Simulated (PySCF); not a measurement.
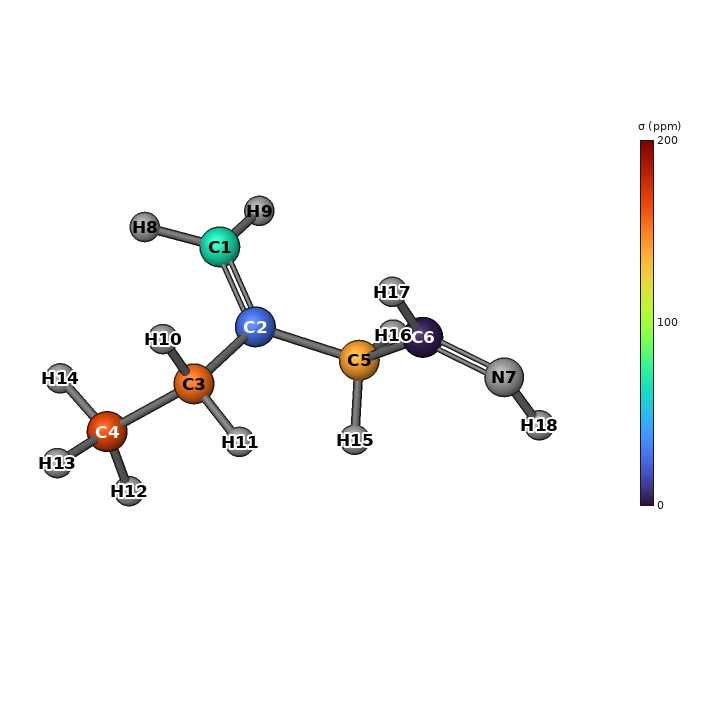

Atoms are coloured by their isotropic NMR shieldings (C only, the others grey). Geometry: a frame of a GFN2-xTB molecular-dynamics simulation, not a minimum. Method: GIAO PBE0/pcSseg-1 NMR shielding, non-relativistic, gas phase (PySCF 2.14.0).

List the isotropic NMR shieldings of the C atoms.

```csv
atom,σ (ppm)
C1,67.9
C2,27.7
C3,154.6
C4,165.8
C5,140.7
C6,3.9
```

The PBE0/pcSseg-1 NMR shielding run behind this (18 atoms in its input) needed 57 s on one thread (processor not recorded).
